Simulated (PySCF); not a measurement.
Run report: SiH₆O₂, geometry relaxation

SiH₆O₂, SMILES O[SiH3].O, computed with PBE0-D3(BJ)/def2-TZVPD geometry optimisation, gas phase (PySCF 2.14.0).

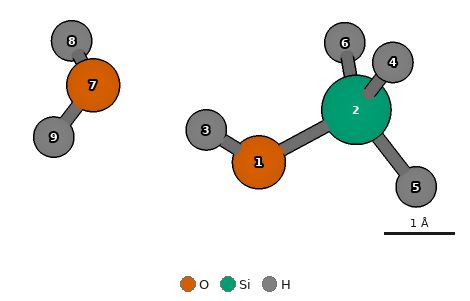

Figure 1. The structure as given in the input (ball-and-stick view, seen at a tilt; atoms are numbered from 1 in the order of the input). Bond lengths as drawn: H–O 0.94 to 0.95 Å, H–Si 1.46 to 1.47 Å and O–Si 1.63 Å.

### Input file
```
{"job": {"xc": "PBE0", "basis": "def2-TZVPD", "d3": "d3bj", "grid": 2, "kind": "geom", "shake": 0.01}, "charge": 0, "multiplicity": 1, "parts": [{"atoms": "0-5", "charge": 0, "multiplicity": 1}, {"atoms": "6-8", "charge": 0, "multiplicity": 1}]}
O      0.388189    -0.780257    -1.031492
Si    -0.008595     0.279470     0.142966
H      0.125045    -1.696076    -1.002586
H      0.506270    -0.192128     1.441214
H      0.667399     1.497155    -0.289660
H     -1.459698     0.481598     0.223001
O     -0.375688    -3.415378    -1.296552
H     -1.326487    -3.484491    -1.321839
H     -0.063005    -3.599866    -2.160896
```

The first line tells a small driver script what to run in PySCF; the rest is the geometry in Å.

Launched with:
```bash
OMP_NUM_THREADS=1 python <driver script> task.json out
```

### Output
```
step   0  E = -443.38014892  max force = 0.026312
step   1  E = -443.38267108  max force = 0.002321
step   2  E = -443.38275832  max force = 0.000723
step   3  E = -443.38277896  max force = 0.000386
step   4  E = -443.38279526  max force = 0.000565
step   5  E = -443.38282122  max force = 0.000699
step   6  E = -443.38284492  max force = 0.000569
step   7  E = -443.38286883  max force = 0.000680
step   8  E = -443.38289262  max force = 0.000601
step   9  E = -443.38291949  max force = 0.000488
step  10  E = -443.38294433  max force = 0.000444
step  11  E = -443.38296605  max force = 0.000500
step  12  E = -443.38298579  max force = 0.000556
step  13  E = -443.38301440  max force = 0.000730
step  14  E = -443.38304633  max force = 0.000758
step  15  E = -443.38307142  max force = 0.000592
step  16  E = -443.38309081  max force = 0.000322
step  17  E = -443.38309570  max force = 0.000338
optimisation converged
```

### Trajectory as extended XYZ (Å, eV, eV/Å), 18 frames, from step=0 to step=17
```
9
Properties=species:S:1:pos:R:3:forces:R:3 step=0 energy=-12064.98839
O     0.3882   -0.7803   -1.0315    0.2537   0.6106  -0.2803
Si   -0.0086    0.2795    0.1430    0.3553  -0.4536  -0.3553
H     0.1250   -1.6961   -1.0026   -0.2588  -0.7751   0.0618
H     0.5063   -0.1921    1.4412    0.0001   0.0532   0.3593
H     0.6674    1.4972   -0.2897    0.1106   0.5490   0.0900
H    -1.4597    0.4816    0.2230   -0.4240   0.1155   0.1318
O    -0.3757   -3.4154   -1.2966   -0.0465   0.2662   1.3530
H    -1.3265   -3.4845   -1.3218   -0.3530  -0.0722  -0.1059
H    -0.0630   -3.5999   -2.1609    0.3627  -0.2937  -1.2543
9
Properties=species:S:1:pos:R:3:forces:R:3 step=1 energy=-12065.05702
O     0.5480   -0.8067   -1.1385    0.0224  -0.0429  -0.0037
Si    0.1959    0.2721    0.0414   -0.1008   0.0336   0.1194
H     0.1980   -1.7117   -1.0735    0.0083   0.0858  -0.0057
H     0.6837   -0.1605    1.3832    0.0143  -0.0220  -0.0404
H     0.8394    1.5635   -0.3055    0.0301  -0.0556  -0.0632
H    -1.2753    0.5000    0.1646    0.0181  -0.0217  -0.0138
O    -0.5367   -3.4159   -1.2130   -0.0067   0.0259  -0.0493
H    -1.4902   -3.3442   -1.3159    0.0009  -0.0074   0.0158
H    -0.2234   -3.7827   -2.0458    0.0133   0.0043   0.0408
9
Properties=species:S:1:pos:R:3:forces:R:3 step=2 energy=-12065.05939
O     0.5465   -0.8054   -1.1371    0.0202  -0.0249  -0.0179
Si    0.1904    0.2677    0.0461   -0.0225   0.0372   0.0355
H     0.1931   -1.7077   -1.0770   -0.0123   0.0104  -0.0065
H     0.6850   -0.1703    1.3821    0.0006  -0.0114  -0.0061
H     0.8450    1.5477   -0.3175    0.0075  -0.0086  -0.0135
H    -1.2797    0.4965    0.1661    0.0043  -0.0126   0.0036
O    -0.5375   -3.4074   -1.2123   -0.0072   0.0253  -0.0199
H    -1.4911   -3.3433   -1.3177    0.0035  -0.0119   0.0034
H    -0.2170   -3.7780   -2.0401    0.0058  -0.0035   0.0215
9
Properties=species:S:1:pos:R:3:forces:R:3 step=3 energy=-12065.05995
O     0.5453   -0.8062   -1.1387    0.0167   0.0075  -0.0078
Si    0.1897    0.2651    0.0473    0.0078   0.0039  -0.0106
H     0.1855   -1.7059   -1.0825   -0.0175  -0.0108  -0.0012
H     0.6860   -0.1784    1.3804    0.0001  -0.0011   0.0040
H     0.8489    1.5412   -0.3215   -0.0033   0.0036   0.0065
H    -1.2800    0.4924    0.1683   -0.0019  -0.0015   0.0073
O    -0.5398   -3.3991   -1.2109   -0.0036   0.0199  -0.0057
H    -1.4932   -3.3449   -1.3220   -0.0032  -0.0116  -0.0017
H    -0.2102   -3.7745   -2.0326    0.0048  -0.0099   0.0093
9
Properties=species:S:1:pos:R:3:forces:R:3 step=4 energy=-12065.06040
O     0.5450   -0.8049   -1.1424    0.0074   0.0176   0.0010
Si    0.1913    0.2634    0.0476    0.0170  -0.0195  -0.0290
H     0.1762   -1.7013   -1.0904   -0.0126  -0.0111   0.0020
H     0.6888   -0.1862    1.3783    0.0024   0.0050   0.0063
H     0.8526    1.5384   -0.3208   -0.0068   0.0108   0.0148
H    -1.2782    0.4890    0.1718   -0.0032   0.0058   0.0063
O    -0.5445   -3.3906   -1.2092    0.0001   0.0167   0.0019
H    -1.4973   -3.3495   -1.3298   -0.0062  -0.0108  -0.0059
H    -0.2016   -3.7736   -2.0218    0.0020  -0.0145   0.0027
9
Properties=species:S:1:pos:R:3:forces:R:3 step=5 energy=-12065.06110
O     0.5452   -0.7994   -1.1507   -0.0116   0.0171   0.0115
Si    0.1967    0.2616    0.0482    0.0179  -0.0360  -0.0331
H     0.1583   -1.6890   -1.1061    0.0019  -0.0035   0.0024
H     0.6973   -0.1992    1.3740    0.0065   0.0098   0.0050
H     0.8587    1.5378   -0.3139   -0.0075   0.0151   0.0180
H    -1.2724    0.4853    0.1804   -0.0020   0.0122   0.0020
O    -0.5561   -3.3752   -1.2072    0.0036   0.0124   0.0070
H    -1.5066   -3.3613   -1.3497   -0.0077  -0.0075  -0.0099
H    -0.1847   -3.7765   -1.9979   -0.0011  -0.0196  -0.0029
9
Properties=species:S:1:pos:R:3:forces:R:3 step=6 energy=-12065.06175
O     0.5444   -0.7902   -1.1595   -0.0275   0.0066   0.0164
Si    0.2035    0.2617    0.0498    0.0109  -0.0293  -0.0189
H     0.1413   -1.6733   -1.1218    0.0156   0.0051  -0.0012
H     0.7098   -0.2101    1.3697    0.0079   0.0084   0.0011
H     0.8640    1.5416   -0.3021   -0.0044   0.0113   0.0117
H    -1.2649    0.4850    0.1921    0.0003   0.0117  -0.0015
O    -0.5703   -3.3609   -1.2074    0.0049   0.0081   0.0048
H    -1.5165   -3.3753   -1.3755   -0.0053  -0.0021  -0.0103
H    -0.1677   -3.7857   -1.9700   -0.0025  -0.0199  -0.0020
9
Properties=species:S:1:pos:R:3:forces:R:3 step=7 energy=-12065.06240
O     0.5403   -0.7772   -1.1682   -0.0350  -0.0032   0.0161
Si    0.2107    0.2641    0.0533    0.0017  -0.0087   0.0014
H     0.1248   -1.6549   -1.1377    0.0235   0.0087  -0.0060
H     0.7269   -0.2191    1.3654    0.0056   0.0026  -0.0031
H     0.8688    1.5487   -0.2867    0.0004   0.0022  -0.0004
H    -1.2562    0.4891    0.2087    0.0023   0.0061  -0.0021
O    -0.5864   -3.3473   -1.2109    0.0037   0.0023  -0.0007
H    -1.5260   -3.3896   -1.4085   -0.0002   0.0052  -0.0078
H    -0.1507   -3.8029   -1.9368   -0.0020  -0.0151   0.0027
9
Properties=species:S:1:pos:R:3:forces:R:3 step=8 energy=-12065.06305
O     0.5311   -0.7621   -1.1759   -0.0309  -0.0063   0.0103
Si    0.2164    0.2683    0.0585   -0.0041   0.0117   0.0157
H     0.1103   -1.6372   -1.1522    0.0221   0.0061  -0.0074
H     0.7461   -0.2263    1.3611    0.0007  -0.0044  -0.0052
H     0.8726    1.5566   -0.2720    0.0042  -0.0068  -0.0116
H    -1.2481    0.4971    0.2298    0.0029  -0.0014   0.0003
O    -0.6014   -3.3358   -1.2173    0.0008  -0.0044  -0.0054
H    -1.5328   -3.4001   -1.4458    0.0047   0.0121  -0.0046
H    -0.1356   -3.8267   -1.9003   -0.0004  -0.0066   0.0080
9
Properties=species:S:1:pos:R:3:forces:R:3 step=9 energy=-12065.06378
O     0.5142   -0.7439   -1.1839   -0.0172  -0.0027  -0.0017
Si    0.2208    0.2738    0.0656   -0.0052   0.0251   0.0214
H     0.0948   -1.6192   -1.1676    0.0127  -0.0015  -0.0040
H     0.7692   -0.2348    1.3549   -0.0050  -0.0097  -0.0044
H     0.8767    1.5642   -0.2587    0.0055  -0.0127  -0.0180
H    -1.2399    0.5087    0.2593    0.0022  -0.0080   0.0041
O    -0.6166   -3.3239   -1.2272   -0.0020  -0.0123  -0.0060
H    -1.5366   -3.4064   -1.4930    0.0079   0.0178  -0.0026
H    -0.1201   -3.8585   -1.8533    0.0012   0.0040   0.0112
9
Properties=species:S:1:pos:R:3:forces:R:3 step=10 energy=-12065.06445
O     0.4930   -0.7284   -1.1908   -0.0012   0.0050  -0.0154
Si    0.2220    0.2783    0.0719   -0.0023   0.0228   0.0158
H     0.0824   -1.6075   -1.1791    0.0003  -0.0093   0.0033
H     0.7887   -0.2437    1.3478   -0.0073  -0.0101  -0.0017
H     0.8794    1.5680   -0.2527    0.0034  -0.0116  -0.0147
H    -1.2340    0.5195    0.2897    0.0005  -0.0096   0.0061
O    -0.6270   -3.3147   -1.2364   -0.0039  -0.0168   0.0017
H    -1.5352   -3.4038   -1.5382    0.0078   0.0185  -0.0042
H    -0.1091   -3.8890   -1.8075    0.0027   0.0110   0.0091
9
Properties=species:S:1:pos:R:3:forces:R:3 step=11 energy=-12065.06504
O     0.4712   -0.7185   -1.1976    0.0100   0.0109  -0.0257
Si    0.2203    0.2803    0.0752    0.0013   0.0087   0.0058
H     0.0744   -1.6035   -1.1858   -0.0088  -0.0134   0.0102
H     0.8018   -0.2531    1.3397   -0.0049  -0.0061   0.0001
H     0.8800    1.5675   -0.2543   -0.0001  -0.0049  -0.0044
H    -1.2312    0.5262    0.3154   -0.0009  -0.0063   0.0045
O    -0.6318   -3.3090   -1.2407   -0.0061  -0.0151   0.0149
H    -1.5289   -3.3917   -1.5752    0.0049   0.0139  -0.0085
H    -0.1030   -3.9131   -1.7692    0.0045   0.0123   0.0032
9
Properties=species:S:1:pos:R:3:forces:R:3 step=12 energy=-12065.06558
O     0.4499   -0.7110   -1.2077    0.0134   0.0105  -0.0286
Si    0.2184    0.2794    0.0751    0.0020  -0.0071  -0.0027
H     0.0662   -1.6018   -1.1927   -0.0115  -0.0110   0.0131
H     0.8128   -0.2662    1.3283    0.0008  -0.0012   0.0004
H     0.8796    1.5645   -0.2585   -0.0029   0.0029   0.0065
H    -1.2288    0.5282    0.3374   -0.0013  -0.0008   0.0006
O    -0.6368   -3.3034   -1.2399   -0.0074  -0.0111   0.0267
H    -1.5203   -3.3773   -1.6103    0.0010   0.0077  -0.0132
H    -0.0975   -3.9304   -1.7295    0.0059   0.0100  -0.0029
9
Properties=species:S:1:pos:R:3:forces:R:3 step=13 energy=-12065.06636
O     0.4153   -0.6972   -1.2303    0.0108   0.0048  -0.0243
Si    0.2173    0.2755    0.0718   -0.0001  -0.0242  -0.0115
H     0.0483   -1.5951   -1.2092   -0.0095  -0.0026   0.0136
H     0.8342   -0.2936    1.3037    0.0094   0.0044  -0.0011
H     0.8795    1.5597   -0.2622   -0.0046   0.0115   0.0183
H    -1.2218    0.5273    0.3722   -0.0010   0.0064  -0.0049
O    -0.6504   -3.2910   -1.2359   -0.0101  -0.0056   0.0375
H    -1.5026   -3.3612   -1.6739   -0.0026  -0.0002  -0.0181
H    -0.0890   -3.9505   -1.6520    0.0077   0.0054  -0.0096
9
Properties=species:S:1:pos:R:3:forces:R:3 step=14 energy=-12065.06723
O     0.3659   -0.6735   -1.2677    0.0034  -0.0037  -0.0082
Si    0.2190    0.2682    0.0643   -0.0047  -0.0322  -0.0179
H     0.0171   -1.5790   -1.2391   -0.0039   0.0085   0.0089
H     0.8702   -0.3388    1.2602    0.0169   0.0081  -0.0037
H     0.8810    1.5543   -0.2615   -0.0039   0.0161   0.0247
H    -1.2067    0.5222    0.4209    0.0002   0.0124  -0.0090
O    -0.6769   -3.2699   -1.2313   -0.0148  -0.0027   0.0390
H    -1.4673   -3.3542   -1.7710   -0.0032  -0.0077  -0.0197
H    -0.0846   -3.9670   -1.5250    0.0100   0.0012  -0.0141
9
Properties=species:S:1:pos:R:3:forces:R:3 step=15 energy=-12065.06791
O     0.3409   -0.6588   -1.2924   -0.0008  -0.0112   0.0072
Si    0.2222    0.2630    0.0570   -0.0050  -0.0224  -0.0124
H    -0.0028   -1.5663   -1.2581   -0.0017   0.0119  -0.0018
H     0.8934   -0.3668    1.2300    0.0141   0.0075  -0.0042
H     0.8830    1.5529   -0.2565   -0.0023   0.0115   0.0163
H    -1.1957    0.5167    0.4430    0.0007   0.0111  -0.0069
O    -0.6974   -3.2587   -1.2266   -0.0131  -0.0011   0.0305
H    -1.4433   -3.3613   -1.8235   -0.0005  -0.0082  -0.0156
H    -0.0854   -3.9649   -1.4501    0.0087   0.0010  -0.0130
9
Properties=species:S:1:pos:R:3:forces:R:3 step=16 energy=-12065.06844
O     0.3428   -0.6593   -1.3025   -0.0033  -0.0091   0.0166
Si    0.2248    0.2591    0.0497   -0.0008  -0.0023   0.0000
H    -0.0084   -1.5638   -1.2634   -0.0028   0.0061  -0.0106
H     0.8994   -0.3740    1.2190    0.0043   0.0035  -0.0023
H     0.8837    1.5530   -0.2526    0.0000   0.0013  -0.0017
H    -1.1933    0.5119    0.4347    0.0012   0.0036  -0.0005
O    -0.7084   -3.2601   -1.2143   -0.0051  -0.0028   0.0104
H    -1.4422   -3.3675   -1.8256    0.0016  -0.0027  -0.0067
H    -0.0794   -3.9503   -1.4414    0.0049   0.0024  -0.0052
9
Properties=species:S:1:pos:R:3:forces:R:3 step=17 energy=-12065.06857
O     0.3388   -0.6572   -1.3058   -0.0040  -0.0041   0.0174
Si    0.2270    0.2586    0.0489    0.0003   0.0054  -0.0024
H    -0.0184   -1.5593   -1.2684   -0.0009   0.0016  -0.0076
H     0.9062   -0.3770    1.2140    0.0004   0.0005  -0.0007
H     0.8862    1.5530   -0.2515    0.0011  -0.0023  -0.0066
H    -1.1896    0.5134    0.4383    0.0013  -0.0004   0.0029
O    -0.7152   -3.2589   -1.2134   -0.0051  -0.0055   0.0016
H    -1.4388   -3.3767   -1.8351    0.0028   0.0001  -0.0024
H    -0.0767   -3.9446   -1.4280    0.0042   0.0049  -0.0021
```

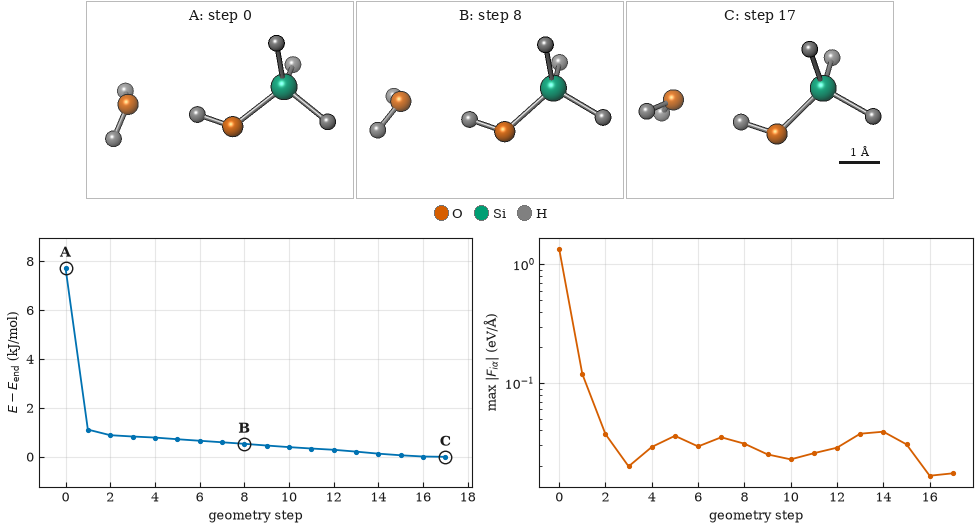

Figure 2. Frames of the relaxation (ball-and-stick view, seen at a tilt) above the curves, on which the letters mark them (steps are counted from 0).

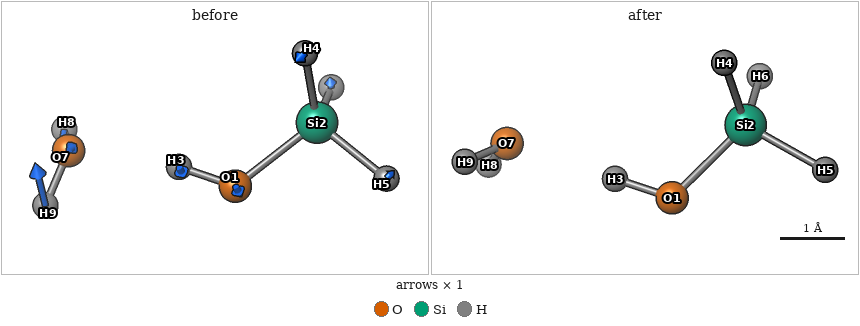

Figure 3. Before (left) and after (right) the relaxation, at one scale (ball-and-stick view, seen at a tilt). The blue arrows give the displacements, at true length. The energy falls by 7.74 kJ/mol in 17 geometry steps. Largest force component: 1.4 eV/Å at the start, 0.017 eV/Å at the end. H9 moves most after the best rigid fit: 0.84 Å. By element the largest moves are H 0.84 Å, O 0.28 Å, Si 0.05 Å. Among the contacts that change: Si2–H5 1.458 → 1.483 Å, O7–H9 0.938 → 0.961 Å, O1–H3 0.953 → 0.971 Å, Si2–H4 1.474 → 1.491 Å. Among the angles that change: Si2–O1–H3 122.4° → 117.5°, O1–Si2–H5 102.5° → 106.9°, H4–Si2–H6 110.0° → 107.6°. (Atoms are counted from 1 in the order of the input.)

### Summary

| quantity | value |
| --- | --- |
| outcome | converged |
| total energy | −443.383096 hartree |
| dipole moment | 3.59 D |
| point group | C1 |
| hardware | 1 CPU thread, shared host |
| wall time | 2 min |
| peak memory | 0.69 GiB |

Hardware used: one thread of Arm Neoverse V2. The machine was shared with other jobs.
